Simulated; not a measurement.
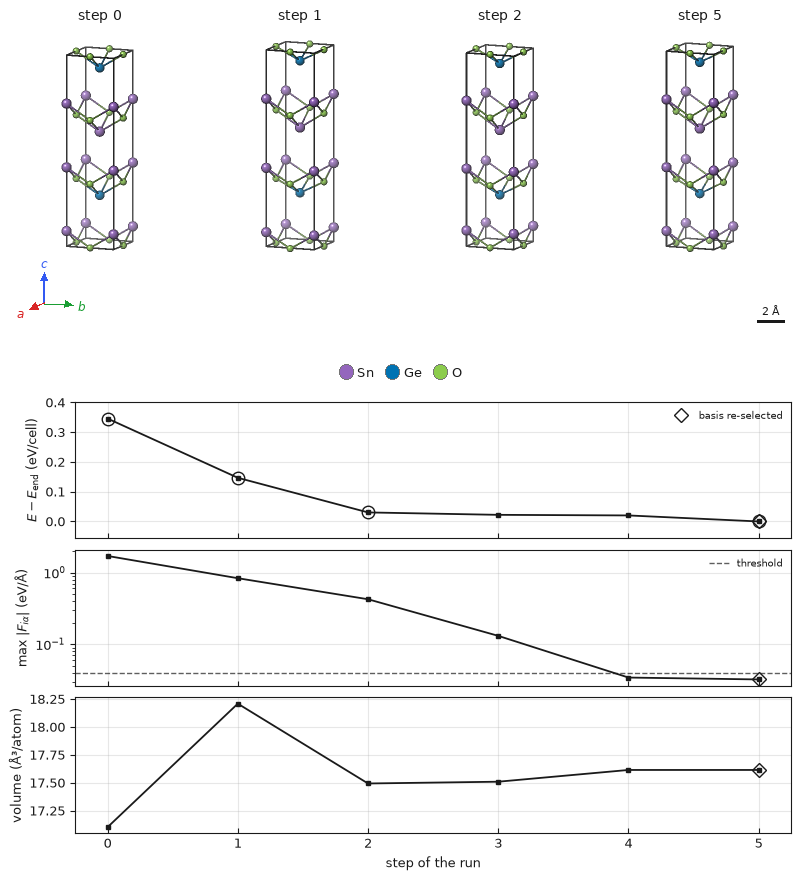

Frames of a relaxation of solid Sn2GeO3 (a generated structure, set up in P4mm) (coarse preliminary run), marked on the history of the run. A ball-and-stick model of the cell of the calculation, seen slightly off an axis.

The calculation used DFT PBE, scalar-relativistic, plane waves, PAW.

Input file:
```yaml
crystal:
  lattice:
    - [3.77471063, 0.0, 0.0]
    - [0.0, 3.77471063, 0.0]
    - [0.0, 0.0, 14.40386658]
  atoms:
    - { symbol: Sn, position: [0.0, 0.0, 0.0795] }
    - { symbol: Sn, position: [0.0, 0.0, 0.41283333] }
    - { symbol: Sn, position: [0.0, 0.0, 0.74616667] }
    - { symbol: Sn, position: [0.5, 0.5, 0.58716667] }
    - { symbol: Ge, position: [0.5, 0.5, 0.25383333] }
    - { symbol: Ge, position: [0.5, 0.5, 0.9205] }
    - { symbol: O, position: [0.0, 0.5, 0.0] }
    - { symbol: O, position: [0.0, 0.5, 0.33333333] }
    - { symbol: O, position: [0.0, 0.5, 0.66666667] }
    - { symbol: O, position: [0.5, 0.0, 0.0] }
    - { symbol: O, position: [0.5, 0.0, 0.33333333] }
    - { symbol: O, position: [0.5, 0.0, 0.66666667] }
basis:
  ecutwfc: 420
kpoints:
  mp_grid: { grid: [4, 4, 2] }
hamiltonian:
  xc: pbe
scf:
  occupations: { method: gaussian, width: 0.1 }
  lower_state_search: "off"
output:
  forces: true
  stress: true
  eigenvalues: true
relax:
  adjacent_minimum: "off"
  f_tol: 0.04
  max_steps: 70
  cell: { stress_tol: 0.4 }
```

Launched with:
```bash
dft run input.yaml --threads 1 --pin off --max-ram 2560MiB --backend cpu --events-out ev --progress --plain --runs-dir out
```

Question: What happens along the run?

Answer: The energy falls by 0.346 eV per cell of the calculation in 4 accepted moves (5 points after the start). The largest force component goes from 1.7 to 0.032 eV/Å. Pressure: 0.35 GPa at the start and 0.10 GPa at the end. At 1 point the geometry stayed and the basis and grid were re-selected for the new cell (energy shift of 20.2 meV per cell of the calculation at most each time). The atom that moves furthest relative to the cell is Ge6 (0.15 Å along +c). By element the largest moves are Ge 0.15 Å, O 0.13 Å, Sn 0.12 Å. The drawn cell changes as follows: a = b 3.775 → 3.791 Å (+0.4 %), c 14.404 → 14.706 Å (+2.1 %); the volume changes by +3.0 %. Among the contacts that change: Ge5–O11 2.208 → 2.133 Å, Sn1–O10 2.208 → 2.240 Å, Sn4–O12 2.208 → 2.232 Å. Bond angles that change, for instance: O8–Ge5–O8 117.5° → 125.4°, Ge5–O8–Ge5 117.5° → 125.4°, O8–Ge5–O11 74.4° → 77.9°. The space group stays P4mm (No. 99). The run took 110 s on 1 thread of Intel(R) Xeon(R) Processor @ 2.70GHz (shared host), peak memory 0.52 GiB. From step 0 to 1: Sn2 moves most (0.20 Å), volume +6.5 %, energy −0.199 eV per cell of the calculation. From step 1 to 2: Sn1 moves most (0.13 Å), volume −3.9 %, energy −0.116 eV per cell of the calculation. From step 2 to 5: Ge5 moves most (0.06 Å), volume +0.7 %, energy −30.4 meV per cell of the calculation.

```
step  E − E(0), meV/atom  largest force component, eV/Å  pressure, GPa  volume, Å³/atom                      note
   0                0.00                         1.7029           0.35           17.103                          
   1              -16.60                         0.8341          -0.41           18.209                          
   2              -26.30                         0.4246          -0.17           17.494                          
   3              -26.98                         0.1312           0.11           17.510                          
   4              -27.15                         0.0344          -0.04           17.615                          
   5              -28.83                         0.0324           0.10           17.615  same geometry, new basis
```
